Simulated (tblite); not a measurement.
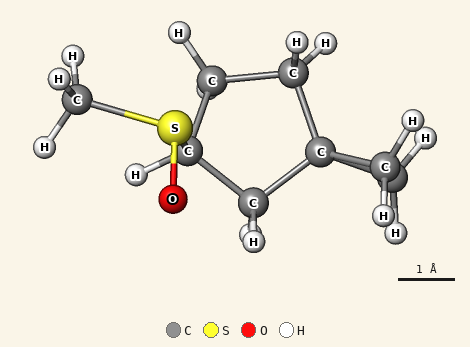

Figure 1. The structure (ball-and-stick view, seen at a tilt).

**Frequency calculation, with input and output: C8H14OS**

C8H14OS, SMILES C[S@@](=O)[C@H]1CCC2(CC2)C1, computed with GFN2-xTB harmonic vibrations, gas phase (tblite 0.8.0).

It belongs to a series of runs on one base structure; here: H on C replaced by SOCH3.

## The input
```
{"job": {"kind": "ir", "xc": "GFN2-xTB", "basis": "xTB"}, "charge": 0, "multiplicity": 1}
C      3.372905     0.199379    -0.511468
S      1.661094    -0.149357    -1.118827
O      1.716082    -1.501944    -1.674660
C      0.908043    -0.328526     0.587208
C      0.454328     1.046276     1.048026
C     -0.817389     1.290666     0.232794
C     -1.417908    -0.094216     0.018821
C     -2.875436    -0.350970     0.254929
C     -2.329530    -0.346119    -1.142839
C     -0.377282    -1.125754     0.432629
H      3.988347     0.423673    -1.376402
H      3.351458     1.049713     0.159447
H      3.753111    -0.685136    -0.012880
H      1.639323    -0.810971     1.234571
H      0.223545     1.018672     2.115097
H      1.204884     1.818756     0.881077
H     -1.507861     1.960760     0.744621
H     -0.561780     1.737920    -0.730338
H     -3.165737    -1.298052     0.685188
H     -3.502372     0.473745     0.560994
H     -2.579157     0.486210    -1.783859
H     -2.247766    -1.287226    -1.664609
H     -0.650459    -1.595153     1.381533
H     -0.252178    -1.912580    -0.313495
```

The first line tells a small driver script what to run in tblite; the rest is the geometry in Å.

Hardware: 1 CPU thread, shared host.

## What the program printed
```
mode    cm-1     km/mol
  1      16.1      0.43
  2      48.0      5.54
  3     115.3      0.50
  4     142.2      0.32
  5     179.9      4.90
  6     236.4      0.57
  7     269.2      0.96
  8     306.8      4.38
  9     323.5      1.06
 10     342.2      7.70
 11     376.5      6.84
 12     406.8      0.43
 13     508.3      0.19
 14     589.8     27.12
 15     667.7     70.04
 16     698.0      7.71
 17     781.4      0.74
 18     800.0      0.20
 19     857.8      0.63
 20     873.5     19.84
 21     878.4     24.84
 22     898.6      6.17
 23     923.7      0.22
 24     931.3      0.15
 25     974.9      1.77
 26    1007.4      3.35
 27    1018.5      6.92
 28    1039.4      2.88
 29    1056.8      2.12
 30    1074.4      0.10
 31    1088.9      0.87
 32    1097.9     15.97
 33    1124.1     70.47
 34    1138.8    215.80
 35    1148.1      3.27
 36    1161.6      0.50
 37    1189.2      3.64
 38    1216.7      8.04
 39    1232.8      2.19
 40    1270.4      1.90
 41    1282.5      4.59
 42    1291.1      0.41
 43    1300.7      1.27
 44    1311.9      0.75
 45    1402.1      2.32
 46    1436.7      4.27
 47    1437.2      0.10
 48    1459.7      5.65
 49    1473.5      4.59
 50    1476.4      1.85
 51    1489.3      2.49
 52    1497.1      2.50
 53    2951.2     26.88
 54    2962.8      0.90
 55    2975.0     40.48
 56    2981.1     60.22
 57    2987.9     12.83
 58    2995.6     33.19
 59    3001.4     47.01
 60    3053.6      1.40
 61    3064.1      7.13
 62    3075.0     12.37
 63    3079.9     31.25
 64    3083.6      8.07
 65    3088.8     27.99
 66    3105.7     52.13
```

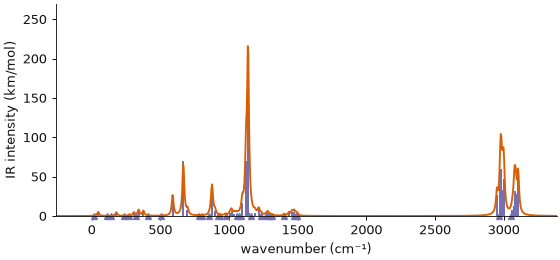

Figure 2. Harmonic infrared spectrum, unscaled: sticks (degenerate modes added up, dark ones marked on the axis) with a Lorentzian envelope of 16 cm⁻¹ full width, scaled to the tallest stick. 66 modes from 16 to 3106 cm⁻¹, none imaginary. The strongest line is at 1139 cm⁻¹ (216 km/mol).

## Key numbers

```csv
quantity,value
outcome,converged
total energy,−858.6692 eV
zero-point energy,127.6260 kcal/mol
peak memory,0.18 GiB
```
